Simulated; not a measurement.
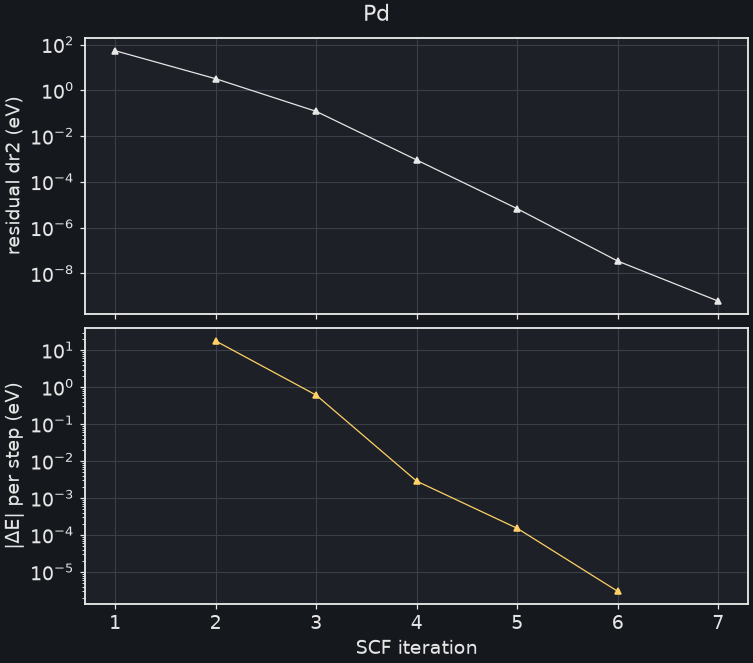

The plot shows the SCF iterations of a calculation: density residual dr2, step-to-step change of the Harris–Foulkes energy. Energy differences below 3 × 10⁻⁶ eV aren't drawn. The starting density is a sum of atomic densities corrected by a trained network.

Pd (1 atom in the cell), run with an electronic-structure code.

```
crystal:
  lattice:
    - [0.0, 1.36150101, 1.36150101]
    - [1.36150101, 0.0, 1.36150101]
    - [1.36150101, 1.36150101, 0.0]
  atoms:
    - { symbol: Pd, position: [0.0, 0.0, 0.0] }
basis:
  ecutwfc: 420
  ecutrho_ratio: 4
kpoints:
  mp_grid: { grid: [14, 14, 14] }
hamiltonian:
  xc: pbe
scf:
  occupations: { method: gaussian, width: 0.05 }
  max_iter: 100
output:
  forces: true
  stress: true
```

Command:
```bash
dft run input.yaml --threads 4 --pin off --max-ram 9216MiB --backend cpu --events-out ev --progress --plain --runs-dir out
```

Was self-consistency reached?

Answer. Converged, in 7 iterations. The residual falls at every step.

What is the residual at the start and at the end?

Answer. It starts near 50 and ends near 6 × 10⁻¹⁰ eV.

Is anything amiss with this input?

Answer. The input holds a fault (a lattice far too small). The SCF closed all the same, which doesn't make the results meaningful for the real system.

Timing: the run behind this took 0.4 s on 4 threads of Arm Neoverse V1, with a peak memory of 0.24 GiB. The host was shared, so the time is rough. The program was a development build.
